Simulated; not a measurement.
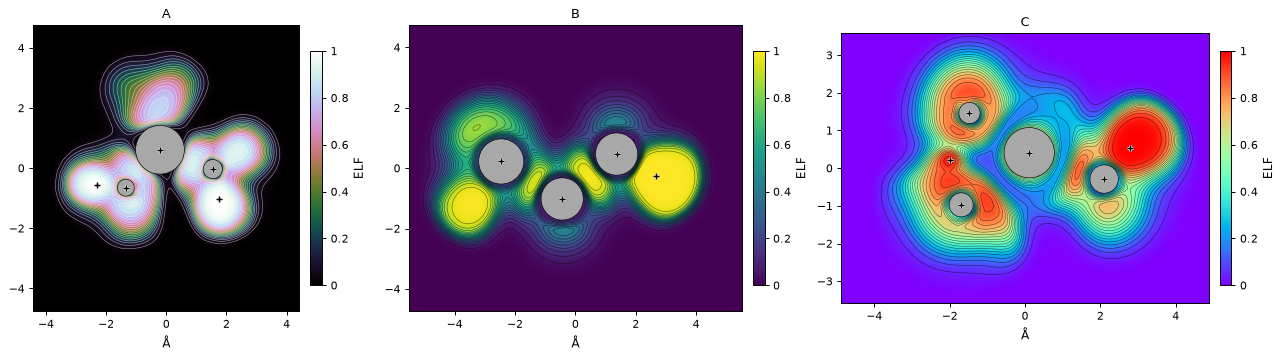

The electron localisation function of 3 systems, each on a plane through atoms (crosses mark nuclei in the plane; grey discs cover the cores).

These are results of RKS PBE0-D4/def2-TZVPP, not measurements.

System 1: AsH$_{7}$Si$_{2}$···H$_{2}$, the plane of atoms Si5, Si1 and As7. The product side of a reaction path; geometry: PBE0-D4/def2-TZVP.

```xyz
12

Si   -1.0486   -0.7192   -0.1637
H     2.8051    0.5162    2.1646
H    -2.1192   -1.0321   -1.1496
H    -1.3948   -1.3802    1.1247
Si   -0.8926    1.5919    0.1478
H     2.6879   -0.0004    1.6379
As    1.0693   -1.5486   -0.8350
H     0.1375    1.8976    1.1756
H    -2.1960    2.1587    0.5875
H    -0.4967    2.2426   -1.1306
H     0.9656   -0.8760   -2.1970
H     0.4826   -2.8507   -1.3621
```

System 2: AlH$_{6}$NO$_{2}$, the plane of atoms Al1, O3 and H7. A transition-state structure; geometry: PBE0-D4/def2-TZVP.

```
atom    x (Å)    y (Å)    z (Å)
  Al   0.2891   0.0649  -0.2773
   H  -0.2438  -1.6594  -0.1458
   O  -0.2808   0.6884  -1.7496
   O   1.8569   0.1890   0.3614
   H  -0.7873  -1.1198   0.5322
   N  -1.0156   0.1385   1.0611
   H   0.2069   0.7442  -2.5667
   H   2.6718   0.1681  -0.1326
   H  -1.9310   0.5293   0.8835
   H  -0.7663   0.2569   2.0338
```

System 3: CH$_{6}$InNO, the plane of atoms H4, In1 and C5. A transition-state structure; geometry: PBE0-D4/def2-TZVP; core potentials replace the inner electrons of In.

```
atom    x (Å)    y (Å)    z (Å)
  In  -0.4121  -0.2839  -0.5639
   N   1.4323  -1.0337   0.5386
   O   0.1075  -1.9632  -1.2949
   H   1.0411  -1.7944  -0.3484
   C  -1.3625   1.5427  -0.1137
   H   1.3957  -1.4096   1.4784
   H   2.3554  -0.6415   0.3974
   H  -2.3244   1.6088  -0.6198
   H  -1.5085   1.6094   0.9643
   H  -0.7244   2.3652  -0.4381
```

> Which map belongs to which system?

Panel A is system 2, AlH$_{6}$NO$_{2}$: the plane holds Al, O, N and H. Al–O (1.70 Å): the ELF peaks at about 0.90 in the valence shell of O, 0.6 Å from its nucleus, and is about 0.40 at the midpoint. Panel B is system 1, AsH$_{7}$Si$_{2}$···H$_{2}$: the plane holds Si, As and H. Si–Si (2.34 Å): the ELF peaks at about 1 between the atoms; a shared electron pair. Panel C is system 3, CH$_{6}$InNO: the plane holds In, N, O, H and C. In–O (1.90 Å): the ELF peaks at about 0.80 in the valence shell of O, 0.5 Å from its nucleus, and drops to about 0.20 between the two atoms.

Run times: 3 timed runs behind this (PBE0-D4/def2-TZVPP; inputs of 10 to 12 atoms) took 1.6 to 2.2 s of wall time each, on 4 to 8 threads of Arm Neoverse V1 or Arm Neoverse V2. Launch command of the longest: `dft run in.yaml --threads 8 --pin off --events-out ev --progress --plain --max-ram 19148MiB`. The hosts were shared, and the program was a development build.
